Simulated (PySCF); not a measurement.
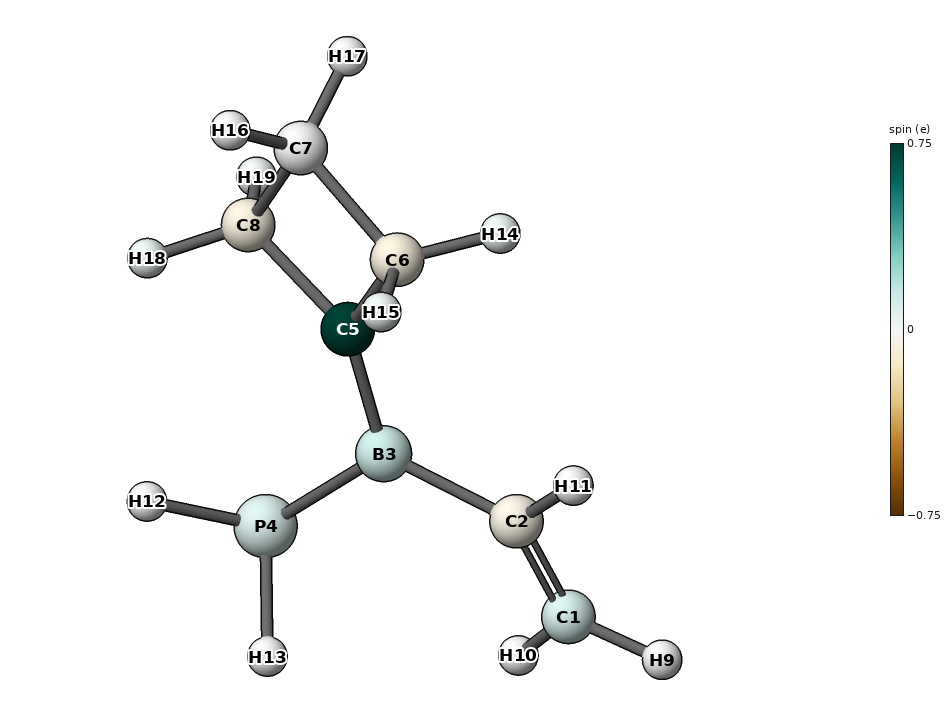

Atoms are coloured by their Mulliken spin populations. Charge 0, doublet. The computed structure is the end point of a GFN2-xTB optimisation. No frequency run is at hand to confirm it as a minimum. Level of theory: UKS B3LYP, pcH-1 on B C H P, non-relativistic (PySCF 2.14.0).

List the Mulliken spin populations.

```json
{"atom": "C1", "value (e)": "0.10"}
{"atom": "C2", "value (e)": "−0.06"}
{"atom": "B3", "value (e)": "0.13"}
{"atom": "P4", "value (e)": "0.08"}
{"atom": "C5", "value (e)": "0.73"}
{"atom": "C6", "value (e)": "−0.07"}
{"atom": "C7", "value (e)": "0.01"}
{"atom": "C8", "value (e)": "−0.07"}
{"atom": "H9", "value (e)": "0.00"}
{"atom": "H10", "value (e)": "0.00"}
{"atom": "H11", "value (e)": "0.00"}
{"atom": "H12", "value (e)": "0.01"}
{"atom": "H13", "value (e)": "0.00"}
{"atom": "H14", "value (e)": "0.04"}
{"atom": "H15", "value (e)": "0.03"}
{"atom": "H16", "value (e)": "0.00"}
{"atom": "H17", "value (e)": "0.00"}
{"atom": "H18", "value (e)": "0.04"}
{"atom": "H19", "value (e)": "0.03"}
```

Mulliken values depend strongly on the basis set. The geometry is semi-empirical. Around B, P such bond lengths and angles can be off by a tenth of an ångström or more and by several degrees, and values that hang on the shape move with them.

Run time: the PySCF run behind this (19 atoms in its input) needed 2.2 min of wall time on one thread of Arm Neoverse V1, with a peak memory of 1.1 GiB. The host was shared with other jobs.
